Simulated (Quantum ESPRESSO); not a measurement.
# W (Tungsten): electron-phonon coupling

Aim: phonons of metallic W (Tungsten) and how strongly they couple to the electrons.

Calculated with Quantum ESPRESSO 7.5; DFT PBE, scalar-relativistic, plane waves, PseudoDojo norm-conserving pseudopotentials.

## (1) Starting point

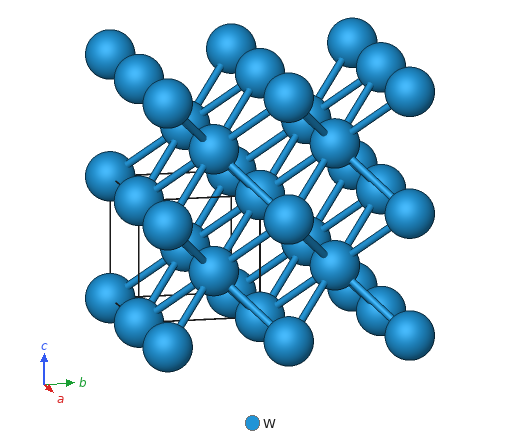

Start, viewed slightly off an axis; tungsten blue. 2×2×2 cells are drawn. This picture shows the conventional cell, with its axes. Some periodic images of atoms are drawn too.

As a file:

```cif
data_structure
_symmetry_space_group_name_H-M 'Im-3m'
_symmetry_Int_Tables_number 229
_cell_length_a 3.1647
_cell_length_b 3.1647
_cell_length_c 3.1647
_cell_angle_alpha 90.000
_cell_angle_beta 90.000
_cell_angle_gamma 90.000
_cell_volume 31.70
loop_
_atom_site_label
_atom_site_type_symbol
_atom_site_symmetry_multiplicity
_atom_site_Wyckoff_symbol
_atom_site_fract_x
_atom_site_fract_y
_atom_site_fract_z
_atom_site_occupancy
W1 W 2 a 0.00000 0.00000 0.00000 1
```

## (2) A first look

A cheap run with smearing and empty bands tells whether the crystal has a gap, which decides between fixed occupations and smearing later on.

probe.in

```
&control
   calculation = 'scf'
   prefix = 'x'
   outdir = './tmp'
   pseudo_dir = './pseudo'
   tprnfor = .true.
   tstress = .true.
   verbosity = 'high'
/
&system
   ibrav = 0
   nat = 1
   ntyp = 1
   ecutwfc = 74.0
   occupations = 'smearing'
   smearing = 'gaussian'
   degauss = 0.01
/
&electrons
   conv_thr = 1.0d-07
   mixing_beta = 0.7
   electron_maxstep = 100
/
ATOMIC_SPECIES
 W     183.8400  W.upf
CELL_PARAMETERS angstrom
    -1.582345000    1.582345000    1.582345000
     1.582345000   -1.582345000    1.582345000
     1.582345000    1.582345000   -1.582345000
ATOMIC_POSITIONS crystal
 W      0.000000000   0.000000000   0.000000000
K_POINTS automatic
 8 8 8 0 0 0
```

Launch:

```bash
$ OMP_NUM_THREADS=1 mpirun -n 4 pw.x -nk 4 -in probe.in > probe.out
```

Output:

```text
[banners, grids, parts of the stress and lines that vanish by symmetry left out]
Program PWSCF v.7.5
     Message from routine setup:
     using ibrav=0 with symmetry is DISCOURAGED, use correct ibrav instead
[...]
kinetic-energy cutoff     =      74.0000  Ry
     charge density cutoff     =     296.0000  Ry
     scf convergence threshold =      1.0E-07
[...]
Exchange-correlation= PBE
                           (   1   4   3   4   0   0   0)
[...]
48 Sym. Ops., with inversion, found
[...]
(     0          1          0      )
                  (     0          0          1      )
[...]
(  0.0000000  1.0000000 -0.0000000 )
                  ( -0.0000000 -0.0000000  1.0000000 )
[...]
(     1          0          0      )
                  (    -1         -1         -1      )
[...]
(  1.0000000 -0.0000000  0.0000000 )
                  ( -0.0000000 -1.0000000 -0.0000000 )
[...]
(    -1          0          0      )
                  (     0          0         -1      )
[...]
( -1.0000000 -0.0000000  0.0000000 )
                  (  0.0000000  1.0000000 -0.0000000 )
[...]
number of k points=    29  Gaussian smearing, width (Ry)=  0.0100
[...]
End of self-consistent calculation
[...]
the Fermi energy is    22.3342 ev
!    total energy              =    -151.70561223 Ry
[...]
convergence has been achieved in   5 iterations
[...]
atom    1 type  1   force =     0.00000000    0.00000000    0.00000000
[...]
Total force =     0.000000     Total SCF correction =     0.000000
[...]
total   stress  (Ry/bohr**3)                   (kbar)     P=       62.82
[...]
XML data file, charge density, pseudopotentials, collected wavefunctions

   JOB DONE.
```

Elapsed: 2.1 s, on 4 MPI ranks of Arm Neoverse V1, shared host.

Numbers from this step:

| Quantity | Value |
| --- | --- |
| volume per atom | 15.85 Å³ |
| pressure | 6.282 GPa |
| gap on the k-mesh | 0 eV |

No gap opens on this mesh, so smearing is kept; the start stands at 6.3 GPa.

## (3) Relaxing the cell and atoms

The relaxation runs at a cutoff a fifth above that of the response, since stress converges more slowly with the basis than frequencies do. Forces and stress are brought to rest with tight thresholds.

relax.in

```
&control
   calculation = 'vc-relax'
   prefix = 'x'
   outdir = './tmp'
   pseudo_dir = './pseudo'
   tprnfor = .true.
   tstress = .true.
   forc_conv_thr = 2.0d-05
   etot_conv_thr = 1.0d-07
   nstep = 40
/
&system
   ibrav = 0
   nat = 1
   ntyp = 1
   ecutwfc = 89
   occupations = 'smearing'
   smearing = 'mv'
   degauss = 0.02
/
&electrons
   conv_thr = 1.0d-11
   mixing_beta = 0.7
   electron_maxstep = 100
/
&ions
/
&cell
   press_conv_thr = 0.2
/
ATOMIC_SPECIES
 W     183.8400  W.upf
CELL_PARAMETERS angstrom
    -1.582345000    1.582345000    1.582345000
     1.582345000   -1.582345000    1.582345000
     1.582345000    1.582345000   -1.582345000
ATOMIC_POSITIONS crystal
 W      0.000000000   0.000000000   0.000000000
K_POINTS automatic
 16 16 16 0 0 0
```

Launch:

```bash
$ OMP_NUM_THREADS=1 mpirun -n 4 pw.x -nk 4 -in relax.in > relax.out
```

Output:

```text
[banners, grids, parts of the stress and lines that vanish by symmetry left out]
[banner, memory and clock lines left out]
Program PWSCF v.7.5

[...]
kinetic-energy cutoff     =      89.0000  Ry
     charge density cutoff     =     356.0000  Ry
     scf convergence threshold =      1.0E-11
[...]
energy convergence thresh.=      1.0E-07
     force convergence thresh. =      2.0E-05
     press convergence thresh. =      2.0E-01
     Exchange-correlation= PBE
                           (   1   4   3   4   0   0   0)
[...]
48 Sym. Ops., with inversion, found
[...]
number of k points=   145  Marzari-Vanderbilt smearing, width (Ry)=  0.0200
[...]
End of self-consistent calculation
[...]
the Fermi energy is    22.5769 ev
!    total energy              =    -151.70604957 Ry
[...]
convergence has been achieved in   9 iterations
[...]
atom    1 type  1   force =     0.00000000    0.00000000    0.00000000
     Total force =     0.000000     Total SCF correction =     0.000000
[...]
total   stress  (Ry/bohr**3)                   (kbar)     P=       55.26
[...]
number of bfgs steps    =   0
[...]
CELL_PARAMETERS (angstrom)
[...]
ATOMIC_POSITIONS (crystal)
W                0.0000000000        0.0000000000        0.0000000000
[...]
New effective cutoffs (rho, wfc):  348.85   87.35
[...]
End of self-consistent calculation
[...]
the Fermi energy is    21.8626 ev
!    total energy              =    -151.70627620 Ry
[...]
convergence has been achieved in   6 iterations
[...]
atom    1 type  1   force =     0.00000000    0.00000000    0.00000000
     Total force =     0.000000     Total SCF correction =     0.000000
[...]
total   stress  (Ry/bohr**3)                   (kbar)     P=      -31.18
[...]
number of bfgs steps    =   1
[...]
CELL_PARAMETERS (angstrom)
[...]
ATOMIC_POSITIONS (crystal)
W                0.0000000000        0.0000000000        0.0000000000
[...]
New effective cutoffs (rho, wfc):  351.23   87.94
[...]
End of self-consistent calculation
[...]
the Fermi energy is    22.1209 ev
!    total energy              =    -151.70639918 Ry
[...]
convergence has been achieved in   7 iterations
[...]
atom    1 type  1   force =     0.00000000    0.00000000    0.00000000
     Total force =     0.000000     Total SCF correction =     0.000000
[...]
total   stress  (Ry/bohr**3)                   (kbar)     P=       -0.93
[...]
number of bfgs steps    =   2
[...]
CELL_PARAMETERS (angstrom)
[...]
ATOMIC_POSITIONS (crystal)
W                0.0000000000        0.0000000000        0.0000000000
[...]
New effective cutoffs (rho, wfc):  351.30   87.96
[...]
End of self-consistent calculation
[...]
the Fermi energy is    22.1288 ev
!    total energy              =    -151.70639928 Ry
[...]
convergence has been achieved in   5 iterations
[...]
atom    1 type  1   force =     0.00000000    0.00000000    0.00000000
     Total force =     0.000000     Total SCF correction =     0.000000
[...]
total   stress  (Ry/bohr**3)                   (kbar)     P=        0.02
[...]
number of bfgs steps    =   3
[...]
small trust_radius: resetting bfgs history
[...]
CELL_PARAMETERS (angstrom)
[...]
ATOMIC_POSITIONS (crystal)
W                0.0000000000        0.0000000000        0.0000000000
[...]
New effective cutoffs (rho, wfc):  351.30   87.96
[...]
End of self-consistent calculation
[...]
the Fermi energy is    22.1285 ev
!    total energy              =    -151.70639928 Ry
[...]
convergence has been achieved in   3 iterations
[...]
atom    1 type  1   force =     0.00000000    0.00000000    0.00000000
     Total force =     0.000000     Total SCF correction =     0.000000
[...]
total   stress  (Ry/bohr**3)                   (kbar)     P=       -0.01
[...]
bfgs converged in   5 scf cycles and   4 bfgs steps
[...]
End of BFGS Geometry Optimization
     Final enthalpy           =    -151.7063992804 Ry
     File ./tmp/x.bfgs deleted, as requested
[...]
CELL_PARAMETERS (angstrom)
[...]
ATOMIC_POSITIONS (crystal)
W                0.0000000000        0.0000000000        0.0000000000
[...]
Final scf calculation at the relaxed structure.
[...]
kinetic-energy cutoff     =      89.0000  Ry
     charge density cutoff     =     356.0000  Ry
     scf convergence threshold =      1.0E-13
[...]
press convergence thresh. =      2.0E-01
     Exchange-correlation= PBE
                           (   1   4   3   4   0   0   0)
[...]
48 Sym. Ops., with inversion, found
[...]
number of k points=   145  Marzari-Vanderbilt smearing, width (Ry)=  0.0200
[...]
c_bands:  1 eigenvalues not converged
     c_bands:  1 eigenvalues not converged
     c_bands:  1 eigenvalues not converged
     c_bands:  1 eigenvalues not converged
     c_bands:  1 eigenvalues not converged
[...]
End of self-consistent calculation
[...]
the Fermi energy is    22.1285 ev
!    total energy              =    -151.70640072 Ry
[...]
convergence has been achieved in  10 iterations
[...]
atom    1 type  1   force =     0.00000000    0.00000000    0.00000000
     Total force =     0.000000     Total SCF correction =     0.000000
[...]
total   stress  (Ry/bohr**3)                   (kbar)     P=        0.02
[...]
XML data file, charge density, pseudopotentials, collected wavefunctions
```

The job ended after 40 s (4 MPI ranks).

Relaxation path:

| step | energy less that of the first step (eV) | largest force (eV/Å) | pressure (GPa) | volume (Å³) |
| --- | --- | --- | --- | --- |
| 1 | 0.0000 | 0.0000 | 5.53 | 15.85 |
| 2 | -0.0031 | 0.0000 | -3.12 | 16.30 |
| 3 | -0.0048 | 0.0000 | -0.09 | 16.13 |
| 4 | -0.0048 | 0.0000 | 0.00 | 16.13 |
| 5 | -0.0048 | 0.0000 | 0.00 | 16.13 |
| 6 | -0.0048 | 0.0000 | 0.00 | 16.13 |

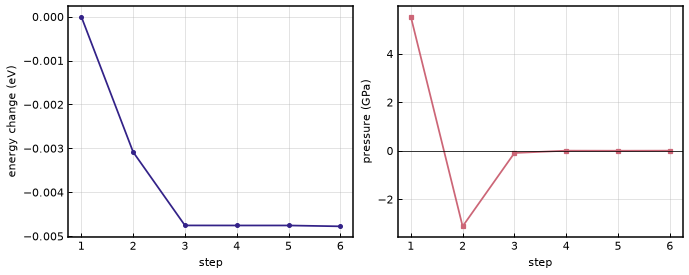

Energy and pressure along the relaxation.

```csv
"conventional cell, symmetrised",before,after,change
a (Å),3.165,3.183,+0.6 %
b (Å),3.165,3.183,+0.6 %
c (Å),3.165,3.183,+0.6 %
volume (Å³/atom),15.85,16.13,+1.8 %
```

The relaxed structure:

```cif
data_structure
_symmetry_space_group_name_H-M 'P 1'
_symmetry_Int_Tables_number 1
_cell_length_a 2.7568
_cell_length_b 2.7568
_cell_length_c 2.7568
_cell_angle_alpha 109.471
_cell_angle_beta 109.471
_cell_angle_gamma 109.471
_cell_volume 16.13
loop_
_atom_site_label
_atom_site_type_symbol
_atom_site_fract_x
_atom_site_fract_y
_atom_site_fract_z
_atom_site_occupancy
W1 W 0.00000 0.00000 0.00000 1
```

The last row of the table of steps is pw.x's closing run on a basis chosen anew for the final cell, so its energy can jump.

Read from the output:

```yaml
volume_per_atom: 16.13 Å³
pressure: 0.002 GPa
```

The volume changes by +1.8 % from the cell with which this run began.

## (4) Self-consistent run for the response

Perturbation theory inherits every error of the wavefunctions, so the threshold is set near the limit of the arithmetic. Smearing stays on, as the first look found no gap above 0.3 eV.

scf.in

```
&control
   calculation = 'scf'
   prefix = 'x'
   outdir = './tmp'
   pseudo_dir = './pseudo'
   tprnfor = .true.
   tstress = .true.
/
&system
   ibrav = 0
   nat = 1
   ntyp = 1
   ecutwfc = 74.0
   occupations = 'smearing'
   smearing = 'mv'
   degauss = 0.02
/
&electrons
   conv_thr = 1.0d-12
   mixing_beta = 0.7
   electron_maxstep = 100
/
ATOMIC_SPECIES
 W     183.8400  W.upf
CELL_PARAMETERS angstrom
    -1.591619737    1.591619737    1.591619737
     1.591619737   -1.591619737    1.591619737
     1.591619737    1.591619737   -1.591619737
ATOMIC_POSITIONS crystal
 W      0.000000000   0.000000000   0.000000000
K_POINTS automatic
 16 16 16 0 0 0
```

Launch:

```bash
$ OMP_NUM_THREADS=1 mpirun -n 4 pw.x -nk 4 -in scf.in > scf.out
```

Output:

```text
[banners, grids, parts of the stress and lines that vanish by symmetry left out]
[banner, memory and clock lines left out]
Program PWSCF v.7.5

[...]
kinetic-energy cutoff     =      74.0000  Ry
     charge density cutoff     =     296.0000  Ry
     scf convergence threshold =      1.0E-12
[...]
Exchange-correlation= PBE
                           (   1   4   3   4   0   0   0)
[...]
48 Sym. Ops., with inversion, found
[...]
number of k points=   145  Marzari-Vanderbilt smearing, width (Ry)=  0.0200
[...]
End of self-consistent calculation
[...]
the Fermi energy is    22.1289 ev
!    total energy              =    -151.70630854 Ry
[...]
convergence has been achieved in  10 iterations
[...]
atom    1 type  1   force =     0.00000000    0.00000000    0.00000000
     Total force =     0.000000     Total SCF correction =     0.000000
[...]
total   stress  (Ry/bohr**3)                   (kbar)     P=       -0.28
[...]
XML data file, charge density, pseudopotentials, collected wavefunctions
```

Elapsed: 11 s, on 4 MPI ranks; 43 s of CPU time.

Read from the output:

* pressure: -0.02800 GPa

The cell stands at -0.028 GPa, close enough for phonons.

## (5) Levels on a dense mesh

The coupling is a sum over pairs of states at the Fermi level and needs a much denser mesh than the density does.

scf_fit.in, as its differences from scf.in of step 4:

```diff
@@ -16,5 +16,6 @@
    degauss = 0.02
+   la2F = .true.
 /
 &electrons
-   conv_thr = 1.0d-12
+   conv_thr = 1.0d-10
    mixing_beta = 0.7
@@ -31,2 +32,2 @@
 K_POINTS automatic
- 16 16 16 0 0 0
+ 48 48 48 0 0 0
```

Launch:

```bash
$ OMP_NUM_THREADS=1 mpirun -n 4 pw.x -nk 4 -in scf_fit.in > scf_fit.out
```

Output:

```text
[banners, grids, parts of the stress and lines that vanish by symmetry left out]
[banner, memory and clock lines left out]
Program PWSCF v.7.5

[...]
kinetic-energy cutoff     =      74.0000  Ry
     charge density cutoff     =     296.0000  Ry
     scf convergence threshold =      1.0E-10
[...]
Exchange-correlation= PBE
                           (   1   4   3   4   0   0   0)
[...]
48 Sym. Ops., with inversion, found
[...]
number of k points=  2769  Marzari-Vanderbilt smearing, width (Ry)=  0.0200
[...]
End of self-consistent calculation
[...]
the Fermi energy is    22.1222 ev
!    total energy              =    -151.70601109 Ry
[...]
convergence has been achieved in   8 iterations
[...]
atom    1 type  1   force =     0.00000000    0.00000000    0.00000000
     Total force =     0.000000     Total SCF correction =     0.000000
[...]
total   stress  (Ry/bohr**3)                   (kbar)     P=        1.72
[...]
XML data file, charge density, pseudopotentials, collected wavefunctions
```

It took 2.5 min on 4 MPI ranks.

Numbers from this step:

| Property | Result |
| --- | --- |
| pressure | 0.1720 GPa |

## (6) Ground state

The run on the dense mesh left its levels for the electron-phonon sums; ph.x needs the ground state on the coarse mesh, so pw.x runs once more in the same folder.

scf.in is that of step 4.

Launch:

```bash
$ OMP_NUM_THREADS=1 mpirun -n 4 pw.x -nk 4 -in scf.in > scf.out
```

Output:

```text
[banners, grids, parts of the stress and lines that vanish by symmetry left out]
[banner, memory and clock lines left out]
Program PWSCF v.7.5

[...]
kinetic-energy cutoff     =      74.0000  Ry
     charge density cutoff     =     296.0000  Ry
     scf convergence threshold =      1.0E-12
[...]
Exchange-correlation= PBE
                           (   1   4   3   4   0   0   0)
[...]
48 Sym. Ops., with inversion, found
[...]
number of k points=   145  Marzari-Vanderbilt smearing, width (Ry)=  0.0200
[...]
End of self-consistent calculation
[...]
the Fermi energy is    22.1289 ev
!    total energy              =    -151.70630854 Ry
[...]
convergence has been achieved in  10 iterations
[...]
atom    1 type  1   force =     0.00000000    0.00000000    0.00000000
     Total force =     0.000000     Total SCF correction =     0.000000
[...]
total   stress  (Ry/bohr**3)                   (kbar)     P=       -0.28
[...]
XML data file, charge density, pseudopotentials, collected wavefunctions
```

The job ended after 11 s (4 MPI ranks; 43 s of CPU time).

Numbers from this step:

- pressure: -0.02800 GPa

[end of part 1 of 3]

[Host names and launcher messages were left out of these logs when they were recorded.]

[Logs are printed without paths, hosts, clocks, repeated set-up lines and the standing remarks that a program may print on its own settings, such as how far it seeks lower states.]

[Hosts, paths, dates, database ids (printed as entryN), source tags and the programs' standing remarks are cut or masked in the printed files.]
